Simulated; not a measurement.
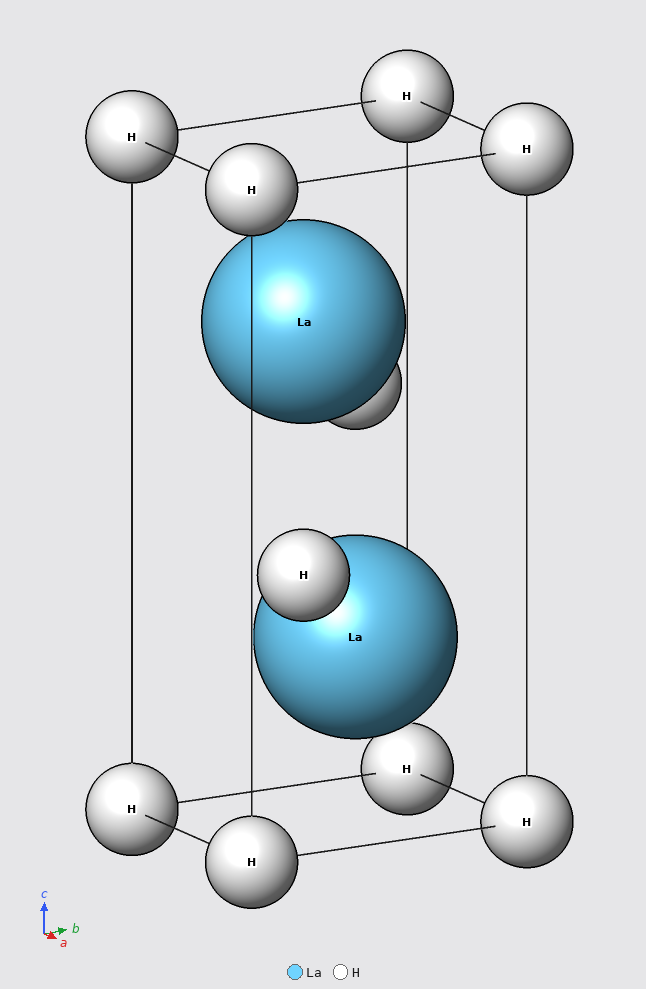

The figure gives a spheres-only picture of the atoms, viewed slightly off an axis. Lines trace the edges of the conventional unit cell.

La$_{2}$H$_{3}$, space group P-3m1 (No. 164), a = 3.837 Å, b = 3.837 Å, c = 6.431 Å, α = 90.00°, β = 90.00°, γ = 120.00°. Source of the structure: a structure type filled with these elements by a generator (whether the compound takes this form wasn't checked). Earlier steps of the study may have refined or changed the cell and positions. It was run through an electronic-structure code as a DFT input.

This one geometry was computed with an electronic-structure code (DFT, plane waves, PAW) at three levels of theory: PBE with spin-orbit coupling, r2SCAN and PBE.

How does the band gap change with the level of theory?

All levels give a metal.

Collect the results in a table.

| level | cutoff (eV) | k-mesh of the run's cell | gap (eV) | pressure (GPa) |
| --- | --- | --- | --- | --- |
| PBE with spin-orbit coupling | 420 | 12×12×6 | metal | 0.0 |
| r2SCAN | 500 | 12×12×6 | metal | 0.1 |
| PBE | 420 | 12×12×6 | metal | 0.0 |

Gaps are taken on the k-mesh, the band path or extra points of each run.

Wall time of the runs with 5 atoms in the input: PBE single point, 48 s; r2SCAN single point, 87 s; PBE single point with spin-orbit coupling, 2.4 min. They ran on one thread of Arm Neoverse V1. This isn't a like-for-like benchmark. The hosts were shared with other jobs. The program was a development build.
